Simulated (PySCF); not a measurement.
Run report: C3H9NSi, spin–spin coupling calculation

System: C3H9NSi.
Method: PBE0/3-21G indirect spin-spin coupling, non-relativistic, gas phase (PySCF 2.14.0).

The geometry comes from this level: GFN2-xTB. Figures and captions count atoms from 1; the log counts them from 0 in places.

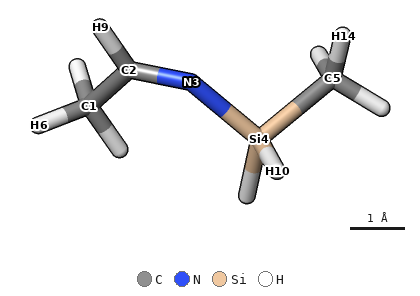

**Figure 1.** The structure (stick view, seen on its broad side; atoms are numbered from 1 in the order of the input).

### Input file
```
{"job": {"kind": "j", "xc": "PBE0", "basis": "3-21G"}, "charge": 0, "multiplicity": 1}
C     -2.277715     0.134594    -0.014263
C     -1.369019     0.449922     1.128102
N     -0.186972     0.084822     1.294580
Si     0.977598    -0.851942     0.449026
C      2.341876     0.381706    -0.010188
H     -3.201196    -0.302963     0.361607
H     -1.801251    -0.549163    -0.710339
H     -2.536130     1.058039    -0.531303
H     -1.814857     1.084405     1.900089
H      1.413271    -1.808511     1.466804
H      0.577269    -1.582358    -0.768647
H      3.210167    -0.137972    -0.402544
H      2.009811     1.089239    -0.764365
H      2.656470     0.949710     0.859300
```

The first line tells a small driver script what to run in PySCF; the rest is the geometry in Å.

Run as:
```bash
OMP_NUM_THREADS=1 python <driver script> task.json out
```

### What the program printed
```
coarse grid: 11528 points
cycle   1  E = -461.0723559159  dE =  1.106e-01  |g| = 4.718e-01  |ddm| = 3.350e+00
cycle   2  E = -460.9951347180  dE =  7.722e-02  |g| = 7.525e-01  |ddm| = 1.355e+00
cycle   3  E = -461.1255820026  dE = -1.304e-01  |g| = 1.170e-01  |ddm| = 9.017e-01
cycle   4  E = -461.1287751296  dE = -3.193e-03  |g| = 2.392e-02  |ddm| = 1.323e-01
cycle   5  E = -461.1289109100  dE = -1.358e-04  |g| = 4.400e-03  |ddm| = 3.278e-02
cycle   6  E = -461.1289160250  dE = -5.115e-06  |g| = 1.103e-03  |ddm| = 6.263e-03
final grid: 104896 points
cycle   7  E = -461.1474156203  dE = -1.713e-05  |g| = 5.343e-03  |ddm| = 1.461e-02
cycle   8  E = -461.1474140728  dE =  1.548e-06  |g| = 6.009e-03  |ddm| = 1.156e-02
cycle   9  E = -461.1474228558  dE = -8.783e-06  |g| = 9.815e-04  |ddm| = 6.413e-03
cycle  10  E = -461.1474230671  dE = -2.112e-07  |g| = 1.931e-04  |ddm| = 1.080e-03
cycle  11  E = -461.1474230756  dE = -8.505e-09  |g| = 4.492e-05  |ddm| = 2.524e-04
cycle  12  E = -461.1474230761  dE = -5.313e-10  |g| = 1.266e-05  |ddm| = 6.388e-05
```

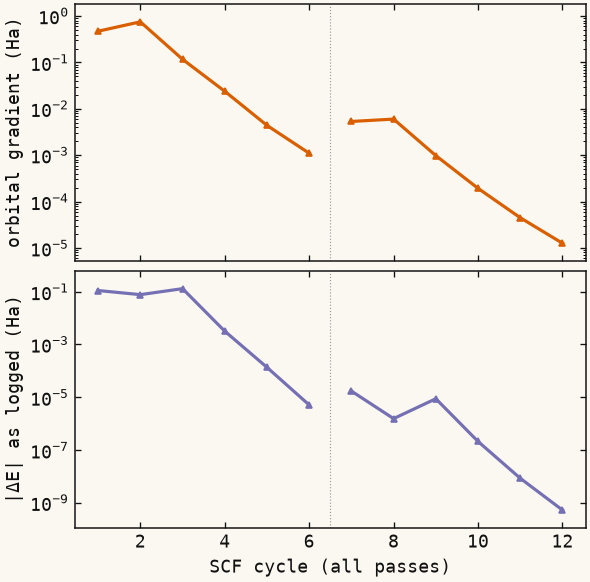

**Figure 2.** Convergence of the self-consistent field: orbital gradient and size of the energy change against the SCF cycle. The dotted line marks the change from a coarse to the final integration grid. The first 6 cycles use a coarse grid, the final grid takes over at cycle 7, and the field converges after 12 cycles in all.

```
converged SCF energy = -461.1474230761

Indirect spin-spin couplings (Hz)
  i      j    bonds     total        FC       PSO       DSO        SD
  0 C    1 C    1     29.077    29.938    -1.068     0.206         -
  0 C    2 N    2      2.707     2.025     0.676     0.019    -0.013
  0 C    3 Si   3     -4.350    -4.472     0.109     0.010     0.004
  0 C    4 C    4     -0.401    -0.379     0.010    -0.033         -
  0 C    5 H    1     98.751    96.769     1.268     0.714         -
  0 C    6 H    1    100.195    98.238     1.184     0.772         -
  0 C    7 H    1     98.468    96.461     1.285     0.722         -
  0 C    8 H    2     12.414    12.699    -0.013    -0.272         -
  0 C    9 H    4     -0.980    -0.764     0.033    -0.249         -
  0 C   11 H    5     -0.261    -0.112     0.060    -0.209         -
  1 C    2 N    1     -9.565   -13.801     5.560    -0.095    -1.229
  1 C    3 Si   2      1.766     1.735     0.054     0.062    -0.084
  1 C    4 C    3      2.565     2.599     0.019    -0.054         -
  1 C    5 H    2     -6.618    -6.493    -0.028    -0.097         -
  1 C    6 H    2     -5.278    -4.929    -0.238    -0.111         -
  1 C    7 H    2     -6.875    -6.813     0.021    -0.084         -
  1 C    8 H    1    121.363   120.456    -0.118     1.024         -
  1 C    9 H    3      4.979     5.298     0.059    -0.379         -
  1 C   10 H    3     -0.390    -0.097    -0.130    -0.162         -
  1 C   11 H    4      0.381     0.620     0.106    -0.345         -
  1 C   12 H    4     -0.411    -0.351     0.011    -0.071         -
  1 C   13 H    4     -0.313    -0.193     0.061    -0.182         -
  2 N    3 Si   1      0.707     2.262    -1.740     0.047     0.137
  2 N    4 C    2     -2.463    -2.531     0.029    -0.003     0.041
  2 N    5 H    3     -2.321    -2.645     0.163     0.156     0.005
  2 N    6 H    3     -1.101    -1.504     0.377    -0.014     0.040
  2 N    7 H    3     -2.556    -2.830     0.144     0.141    -0.011
  2 N    8 H    2     -6.303    -7.589     1.234     0.154    -0.101
  2 N    9 H    2     -4.001    -4.173     0.154     0.020    -0.003
  2 N   10 H    2      0.208    -0.032     0.095     0.142     0.002
  2 N   11 H    3     -2.707    -2.838    -0.013     0.155    -0.011
  2 N   12 H    3      0.151     0.155    -0.037    -0.006     0.039
  2 N   13 H    3     -0.482    -0.443     0.004    -0.051     0.008
  3 Si   4 C    1    -41.141   -41.179     1.121    -0.075    -1.007
  3 Si   5 H    4      1.236     1.135    -0.066     0.170    -0.002
  3 Si   6 H    4      0.158     0.265    -0.006    -0.165     0.065
  3 Si   7 H    4      1.378     1.288    -0.066     0.148     0.007
  3 Si   8 H    3    -11.657   -11.741    -0.163     0.353    -0.107
  3 Si   9 H    1   -125.716  -126.255     1.059    -0.342    -0.178
  3 Si  10 H    1   -105.373  -105.914     1.081    -0.350    -0.189
  3 Si  11 H    2      4.308     4.173     0.152     0.113    -0.130
  3 Si  12 H    2      6.288     6.096     0.164     0.118    -0.090
  3 Si  13 H    2      6.769     6.635     0.102     0.115    -0.083
  4 C    5 H    5      0.511     0.670     0.079    -0.237         -
  4 C    7 H    5      1.085     1.149     0.027    -0.091         -
  4 C    8 H    4     -1.254    -1.104     0.069    -0.219         -
  4 C    9 H    2     -0.335    -0.116     0.047    -0.266         -
  4 C   10 H    2      4.585     4.785     0.003    -0.204         -
  4 C   11 H    1     92.343    90.075     1.558     0.710         -
  4 C   12 H    1     95.597    93.366     1.504     0.727         -
  4 C   13 H    1     97.516    95.370     1.426     0.720         -
  5 H    6 H    2    -13.451   -12.074     1.146    -2.522         -
  5 H    7 H    2    -18.078   -16.869     1.263    -2.472         -
  5 H    8 H    3      1.729     2.012     0.208    -0.492         -
  5 H    9 H    5      0.871     1.481     0.185    -0.795         -
  5 H   10 H    5     -0.647    -0.401     0.193    -0.439         -
  5 H   11 H    6     -0.555     0.090     0.317    -0.962         -
  5 H   12 H    6     -0.563    -0.099     0.273    -0.737         -
  5 H   13 H    6     -0.687    -0.076     0.310    -0.921         -
  6 H    7 H    2    -13.996   -12.674     1.143    -2.464         -
  6 H    8 H    3      5.316     7.081     1.048    -2.813         -
  6 H    9 H    5     -0.688     0.018     0.014    -0.720         -
  6 H   10 H    5      1.161    -0.280    -0.684     2.124         -
  6 H   11 H    6     -0.363     0.063     0.124    -0.550         -
  6 H   13 H    6     -0.534     0.007     0.200    -0.741         -
  7 H    8 H    3      1.383     1.781     0.279    -0.677         -
  7 H    9 H    5      0.354     1.327     0.331    -1.303         -
  7 H   10 H    5     -0.569    -0.345     0.169    -0.393         -
  7 H   11 H    6     -0.242     0.259     0.226    -0.727         -
  7 H   13 H    6     -0.433    -0.061     0.149    -0.521         -
  8 H    9 H    4     -2.929    -2.000     0.299    -1.228         -
  8 H   10 H    4      1.510     2.637     0.432    -1.558         -
  8 H   11 H    5     -0.685     0.138     0.379    -1.201         -
  8 H   13 H    5     -0.302     0.051     0.114    -0.467         -
  9 H   10 H    2      6.455     8.129     0.080    -1.753         -
  9 H   11 H    3      0.664     1.091     0.099    -0.526         -
  9 H   12 H    3      5.696     7.556     0.498    -2.358         -
  9 H   13 H    3      0.556     0.974     0.100    -0.518         -
 10 H   11 H    3     -0.276     0.060     0.055    -0.391         -
 10 H   12 H    3      0.489     0.801     0.040    -0.352         -
 10 H   13 H    3      4.299     6.106     0.490    -2.297         -
 11 H   12 H    2    -14.792   -13.586     1.184    -2.390         -
 11 H   13 H    2    -14.619   -13.392     1.183    -2.410         -
 12 H   13 H    2    -14.591   -13.406     1.136    -2.321         -
```

### Results in brief

- outcome: converged
- total energy: −461.147423 hartree
- HOMO: −6.18 eV
- LUMO: 0.11 eV
- dipole moment: 1.84 D
- hardware: 1 CPU thread, shared host
- wall time: 6.2 s
- peak memory: 0.41 GiB

Settings chosen away from the usual ones: PBE0/3-21G.

Hardware: one thread of AMD EPYC 7B13. The machine was shared with other jobs.
